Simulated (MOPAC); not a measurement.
# CdH4Cl2O2 (CdCl2(H2O)2) at 3 levels

Aim: a comparison of 3 runs (PM3, PM6-D3H4, PM7) of CdH4Cl2O2 (CdCl2(H2O)2). 

Program for the calculation: MOPAC 23.2.5.

11 further runs of the same task are left out: 2 that didn't finish, 9 set aside as unsound or not needed.

## Step 1: The structure to begin with

The species is CdH4Cl2O2 (9 atoms), meant as a singlet with charge 0. As SMILES, `[OH2]->[Cd](<-[OH2])([Cl])[Cl]`. The shape comes from GFN2-xTB, which is rough for such elements, and wasn't checked as a minimum. This is one conformer, not always the lowest.

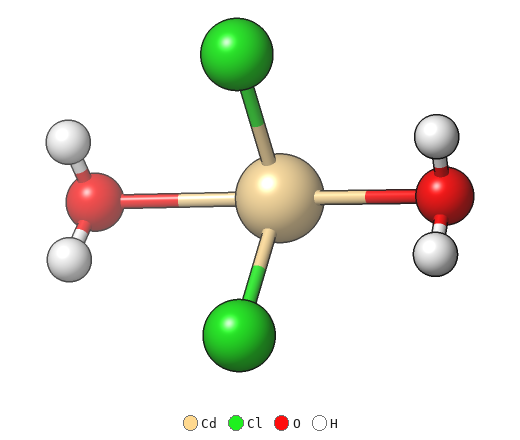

The structure, seen from a chosen angle (cadmium orange, chlorine green, oxygen red, hydrogen white).

## Step 2: Energy and forces at PM3 (run 1)

job.mop reads:

```
DISP BONDS GRADIENTS 1SCF PM3 AUX(PRECISION=6) T=10M THREADS=1
CdCl2H4O2 gradient

Cd    -0.600940 +1     0.020280 +1    -0.478910 +1
Cl    -0.630110 +1     0.045720 +1     1.824880 +1
Cl     1.605320 +1    -0.089010 +1    -1.125470 +1
O     -0.233580 +1     2.524250 +1    -0.310240 +1
H      0.687850 +1     2.611030 +1    -0.588650 +1
H     -0.244710 +1     2.664850 +1     0.646320 +1
O     -0.485280 +1    -2.499340 +1    -0.225840 +1
H     -0.527110 +1    -2.587810 +1     0.736030 +1
H      0.428560 +1    -2.689970 +1    -0.478120 +1
```

The run is started by

```console
$ mopac job.mop
```

job.out:

```text
MOPAC v23.2.5
PM3 CALCULATION RESULTS
[...]
           Empirical Formula: H4 O2 Cd Cl2  =     9 atoms
      MOLECULAR POINT GROUP   :   C2
[...]
     SCF FIELD WAS ACHIEVED
[...]
                              SUM =       -135.53872 KCAL/MOL = FINAL HEAT OF FORMATION
          TOTAL ENERGY            =      -1307.57113 EV
          ELECTRONIC ENERGY       =      -3230.95126 EV
          CORE-CORE REPULSION     =       1923.38013 EV
          COSMO AREA              =        144.03 SQUARE ANGSTROMS
          COSMO VOLUME            =        135.17 CUBIC ANGSTROMS
          GRADIENT NORM           =         41.22959          =       13.74320 PER ATOM
          IONIZATION POTENTIAL    =         10.442783 EV
          HOMO LUMO ENERGIES (EV) =        -10.443 -0.495
          NO. OF FILLED LEVELS    =         16
          MOLECULAR WEIGHT        =        219.3464         POINT GROUP:  C2
[...]
                             CARTESIAN COORDINATES
   1   Cd       -0.600940000     0.020280000    -0.478910000
   2   Cl       -0.630110000     0.045720000     1.824880000
   3   Cl        1.605320000    -0.089010000    -1.125470000
   4    O       -0.233580000     2.524250000    -0.310240000
   5    H        0.687850000     2.611030000    -0.588650000
   6    H       -0.244710000     2.664850000     0.646320000
   7    O       -0.485280000    -2.499340000    -0.225840000
   8    H       -0.527110000    -2.587810000     0.736030000
   9    H        0.428560000    -2.689970000    -0.478120000
           Empirical Formula: H4 O2 Cd Cl2  =     9 atoms
      MOLECULAR POINT GROUP   :   C2
[...]
              NET ATOMIC CHARGES AND DIPOLE CONTRIBUTIONS
  ATOM NO.   TYPE          CHARGE      No. of ELECS.   s-Pop       p-Pop
    1         Cd           1.370198        0.6298     0.56642     0.06338
    2         Cl          -0.730535        7.7305     1.97900     5.75154
    3         Cl          -0.729259        7.7293     1.97892     5.75034
    4          O          -0.415165        6.4152     1.76271     4.65246
    5          H           0.229818        0.7702     0.77018
    6          H           0.230058        0.7699     0.76994
    7          O          -0.415113        6.4151     1.76303     4.65208
    8          H           0.230316        0.7697     0.76968
    9          H           0.229682        0.7703     0.77032
 DIPOLE           X         Y         Z       TOTAL
 POINT-CHG.    -5.555     0.231    -4.193     6.964
 HYBRID         0.521    -0.009     0.416     0.666
 SUM           -5.035     0.222    -3.777     6.298
[...]
 * JOB ENDED NORMALLY *
[...]
```

Run time: 0.04 s. Hardware: 1 thread of Arm Neoverse N1, shared host.

## Step 3: Energy and forces at PM6-D3H4 (run 2)

input.mop reads:

```
PM6-D3H4 1SCF BONDS GRADIENTS DISP THREADS=1 AUX(PRECISION=6)
CdCl2H4O2 charge 0

Cd    -0.600940 1     0.020280 1    -0.478910 1
Cl    -0.630110 1     0.045720 1     1.824880 1
Cl     1.605320 1    -0.089010 1    -1.125470 1
O     -0.233580 1     2.524250 1    -0.310240 1
H      0.687850 1     2.611030 1    -0.588650 1
H     -0.244710 1     2.664850 1     0.646320 1
O     -0.485280 1    -2.499340 1    -0.225840 1
H     -0.527110 1    -2.587810 1     0.736030 1
H      0.428560 1    -2.689970 1    -0.478120 1
```

The run is started by

```console
$ mopac input.mop
```

input.out:

```text
MOPAC v23.2.5
PM6-D3H4 CALCULATION RESULTS
[...]
           Empirical Formula: H4 O2 Cd Cl2  =     9 atoms
      MOLECULAR POINT GROUP   :   C2
[...]
     SCF FIELD WAS ACHIEVED
[...]
                              SUM =       -156.52442 KCAL/MOL = FINAL HEAT OF FORMATION
          TOTAL ENERGY            =      -1172.68605 EV
          ELECTRONIC ENERGY       =      -3013.96622 EV
          CORE-CORE REPULSION     =       1841.28018 EV
          COSMO AREA              =        144.03 SQUARE ANGSTROMS
          COSMO VOLUME            =        135.17 CUBIC ANGSTROMS
          GRADIENT NORM           =         46.26435          =       15.42145 PER ATOM
          IONIZATION POTENTIAL    =         10.278774 EV
          HOMO LUMO ENERGIES (EV) =        -10.279 -1.528
          NO. OF FILLED LEVELS    =         16
          MOLECULAR WEIGHT        =        219.3464         POINT GROUP:  C2
[...]
                             CARTESIAN COORDINATES
   1   Cd       -0.600940000     0.020280000    -0.478910000
   2   Cl       -0.630110000     0.045720000     1.824880000
   3   Cl        1.605320000    -0.089010000    -1.125470000
   4    O       -0.233580000     2.524250000    -0.310240000
   5    H        0.687850000     2.611030000    -0.588650000
   6    H       -0.244710000     2.664850000     0.646320000
   7    O       -0.485280000    -2.499340000    -0.225840000
   8    H       -0.527110000    -2.587810000     0.736030000
   9    H        0.428560000    -2.689970000    -0.478120000
           Empirical Formula: H4 O2 Cd Cl2  =     9 atoms
      MOLECULAR POINT GROUP   :   C2
[...]
              NET ATOMIC CHARGES AND DIPOLE CONTRIBUTIONS
  ATOM NO.   TYPE          CHARGE      No. of ELECS.   s-Pop       p-Pop       d-Pop
    1         Cd           0.961439        1.0386     0.61421     0.42435
    2         Cl          -0.587272        7.5873     1.98911     5.59738     0.00078
    3         Cl          -0.584806        7.5848     1.98905     5.59501     0.00074
    4          O          -0.574837        6.5748     1.74573     4.82911
    5          H           0.339895        0.6601     0.66011
    6          H           0.340095        0.6599     0.65990
    7          O          -0.574492        6.5745     1.74643     4.82807
    8          H           0.340185        0.6598     0.65981
    9          H           0.339793        0.6602     0.66021
 DIPOLE           X         Y         Z       TOTAL
 POINT-CHG.    -2.962     0.139    -2.201     3.692
 HYBRID        -0.544     0.029    -0.401     0.676
 SUM           -3.505     0.168    -2.602     4.369
[...]
 * JOB ENDED NORMALLY *
[...]
```

Run time: 0.04 s. Hardware: 1 thread of Arm Neoverse N1, shared host.

## Step 4: Energy and gradient at PM7 (run 3)

job.mop reads:

```
PM7 1SCF DISP GRADIENTS BONDS AUX(PRECISION=9) THREADS=1
CdCl2(H2O)2, PM7

Cd -0.600940 1 0.020280 1 -0.478910 1
Cl -0.630110 1 0.045720 1 1.824880 1
Cl 1.605320 1 -0.089010 1 -1.125470 1
O -0.233580 1 2.524250 1 -0.310240 1
H 0.687850 1 2.611030 1 -0.588650 1
H -0.244710 1 2.664850 1 0.646320 1
O -0.485280 1 -2.499340 1 -0.225840 1
H -0.527110 1 -2.587810 1 0.736030 1
H 0.428560 1 -2.689970 1 -0.478120 1
```

The run is started by

```console
$ mopac job.mop
```

job.out:

```text
MOPAC v23.2.5
PM7 CALCULATION RESULTS
[...]
           Empirical Formula: H4 O2 Cd Cl2  =     9 atoms
      MOLECULAR POINT GROUP   :   C2
[...]
     SCF FIELD WAS ACHIEVED
[...]
                              SUM =       -168.22852 KCAL/MOL = FINAL HEAT OF FORMATION
          TOTAL ENERGY            =      -1209.12147 EV
          ELECTRONIC ENERGY       =      -3107.38672 EV
          CORE-CORE REPULSION     =       1898.26525 EV
          COSMO AREA              =        144.03 SQUARE ANGSTROMS
          COSMO VOLUME            =        135.17 CUBIC ANGSTROMS
          GRADIENT NORM           =         62.42350          =       20.80783 PER ATOM
          IONIZATION POTENTIAL    =         10.852127 EV
          HOMO LUMO ENERGIES (EV) =        -10.852 -2.602
          NO. OF FILLED LEVELS    =         16
          MOLECULAR WEIGHT        =        219.3464         POINT GROUP:  C2
[...]
                             CARTESIAN COORDINATES
   1   Cd       -0.600940000     0.020280000    -0.478910000
   2   Cl       -0.630110000     0.045720000     1.824880000
   3   Cl        1.605320000    -0.089010000    -1.125470000
   4    O       -0.233580000     2.524250000    -0.310240000
   5    H        0.687850000     2.611030000    -0.588650000
   6    H       -0.244710000     2.664850000     0.646320000
   7    O       -0.485280000    -2.499340000    -0.225840000
   8    H       -0.527110000    -2.587810000     0.736030000
   9    H        0.428560000    -2.689970000    -0.478120000
           Empirical Formula: H4 O2 Cd Cl2  =     9 atoms
      MOLECULAR POINT GROUP   :   C2
[...]
              NET ATOMIC CHARGES AND DIPOLE CONTRIBUTIONS
  ATOM NO.   TYPE          CHARGE      No. of ELECS.   s-Pop       p-Pop       d-Pop
    1         Cd           0.652572        1.3474     0.55402     0.79341
    2         Cl          -0.411594        7.4116     1.97629     5.42944     0.00586
    3         Cl          -0.407723        7.4077     1.97617     5.42576     0.00579
    4          O          -0.632658        6.6327     1.79766     4.83499
    5          H           0.357763        0.6422     0.64224
    6          H           0.357982        0.6420     0.64202
    7          O          -0.631647        6.6316     1.79823     4.83342
    8          H           0.357687        0.6423     0.64231
    9          H           0.357619        0.6424     0.64238
 DIPOLE           X         Y         Z       TOTAL
 POINT-CHG.    -1.008     0.062    -0.734     1.248
 HYBRID        -0.246     0.015    -0.174     0.301
 SUM           -1.253     0.077    -0.908     1.549
[...]
 * JOB ENDED NORMALLY *
[...]
```

It took 0.04 s on 1 thread of Arm Neoverse N1, shared host.

## Step 5: Overview of the runs

```
run     level  heat of formation (kcal/mol)  dipole moment (D)  HOMO energy (eV)  LUMO energy (eV)  wall time
  1       PM3                       -135.54               6.30            -10.44             -0.49     0.04 s
  2  PM6-D3H4                       -156.52               4.37            -10.28             -1.53     0.04 s
  3       PM7                       -168.23               1.55            -10.85             -2.60     0.04 s
```

## Step 6: Outcome

| quantity | value |
| --- | --- |
| run 3: total energy | -44.43439 Eh |
| run 3: dipole moment | 1.55 D |
| run 3: HOMO energy | -10.85 eV |
| run 3: LUMO energy | -2.60 eV |
| run 3: HOMO–LUMO gap | 8.25 eV |
| run 3: dispersion energy | -2.55 kJ/mol |
| run 3: heat of formation at this unrelaxed shape | -168.2 kcal/mol |
| run 3: largest force on an atom | 1.802 eV/Å |

In words: The dipole moment (its size) runs from 1.55 D (PM7) to 6.30 D (PM3). The HOMO–LUMO gap runs from 8.25 eV (PM7) to 9.95 eV (PM3). Force-field and semi-empirical energies have zeros of their own, so their totals don't compare. All runs together took 0.12 s, the longest 0.04 s.
